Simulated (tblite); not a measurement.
Frequency calculation of C6H9BF2Si

The run: frequency calculation of C6H9BF2Si. Method and program: GFN2-xTB harmonic vibrations, gas phase (tblite 0.8.0).

It belongs to a series of runs on one base structure; here: H on C replaced by BF2.

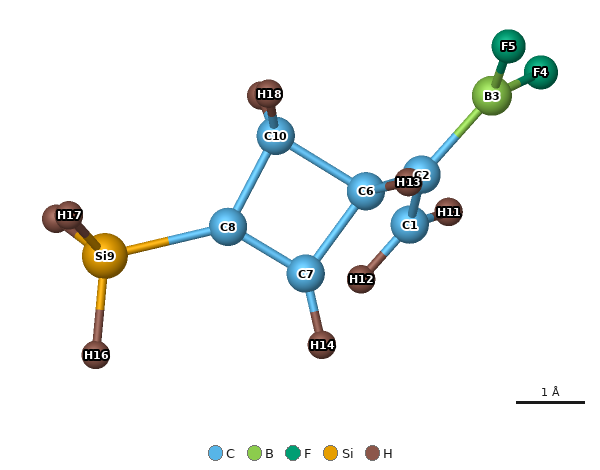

**Figure 1.** The structure as given in the input (ball-and-stick view, seen at a tilt; atoms are numbered from 1 in the order of the input). Bond lengths as drawn: B–C 1.56 Å, B–F 1.32 Å, C–C 1.34 to 1.56 Å, C–H 1.08 to 1.09 Å, C–Si 1.87 Å and H–Si 1.46 to 1.47 Å.

**Summary**

```tsv
quantity	value
outcome	converged
total energy	−813.0365 eV
zero-point energy	81.9060 kcal/mol
hardware	1 CPU thread, shared host
wall time	1.5 s
peak memory	0.18 GiB
```

**The input**
```
{"job": {"kind": "ir", "xc": "GFN2-xTB", "basis": "xTB"}, "charge": 0, "multiplicity": 1}
C     -1.684434    -1.626566     0.074036
C     -1.747520    -0.296340    -0.040337
B     -3.022573     0.482278     0.398925
F     -4.076099    -0.107413     0.934665
F     -3.157116     1.789206     0.265151
C     -0.581376     0.496114    -0.563965
C      0.593632    -0.242023    -1.142938
C      1.468858     0.179592    -0.222829
Si     3.296803    -0.056105     0.094151
C      0.424986     0.980865     0.526279
H     -2.511587    -2.192896     0.467914
H     -0.808726    -2.181928    -0.220577
H     -0.946931     1.315350    -1.188453
H      0.672806    -0.869213    -2.012953
H      3.474493    -0.682331     1.407593
H      3.847643    -0.911860    -0.956753
H      3.954289     1.253519     0.090095
H      0.589866     2.056251     0.552387
H      0.203182     0.622752     1.530147
```

The first line tells a small driver script what to run in tblite; the rest is the geometry in Å.

Command:
```bash
OMP_NUM_THREADS=1 python <driver script> task.json out
```

**Output**
```
mode    cm-1     km/mol
  1      18.9      1.02
  2      44.6      0.19
  3      59.3      0.35
  4      64.0      0.05
  5     123.3      0.91
  6     160.4      0.52
  7     208.5      1.25
  8     245.7      0.21
  9     284.1      6.91
 10     348.6     17.48
 11     357.5      0.75
 12     418.6      8.30
 13     481.6      1.47
 14     527.9     47.07
 15     547.5     58.53
 16     552.5     60.54
 17     622.1     67.71
 18     692.2      8.92
 19     706.5      3.19
 20     776.4    179.67
 21     781.5    434.55
 22     793.3    229.47
 23     815.7     18.30
 24     856.5      4.58
 25     927.2     26.71
 26     935.3      4.38
 27     981.3      7.47
 28    1011.3      1.02
 29    1015.9      3.67
 30    1062.1     17.88
 31    1119.8     88.02
 32    1138.6      0.18
 33    1163.9      3.24
 34    1190.6      4.61
 35    1227.4      2.12
 36    1261.5    353.95
 37    1265.1    234.74
 38    1329.7    153.51
 39    1397.6     20.81
 40    1453.0      1.13
 41    1642.2     34.78
 42    1650.3     30.21
 43    2241.7    386.12
 44    2250.9    225.80
 45    2269.8    294.22
 46    2940.7     25.00
 47    2994.2     36.51
 48    3005.2     34.19
 49    3094.9      8.80
 50    3110.1     41.58
 51    3126.6     22.47
```

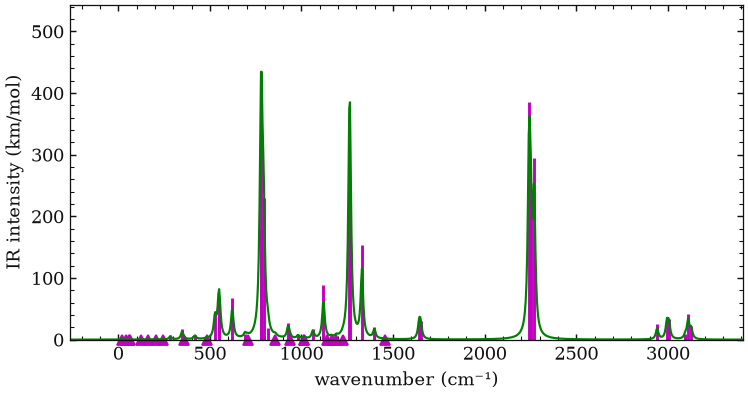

**Figure 2.** Harmonic infrared spectrum, unscaled: sticks (degenerate modes added up, dark ones marked on the axis) with a Lorentzian envelope of 16 cm⁻¹ full width, scaled to the tallest stick. 51 modes from 19 to 3127 cm⁻¹, none imaginary. The strongest line is at 782 cm⁻¹ (435 km/mol).

Hardware used: one thread of Arm Neoverse N1. The machine was shared with other jobs.
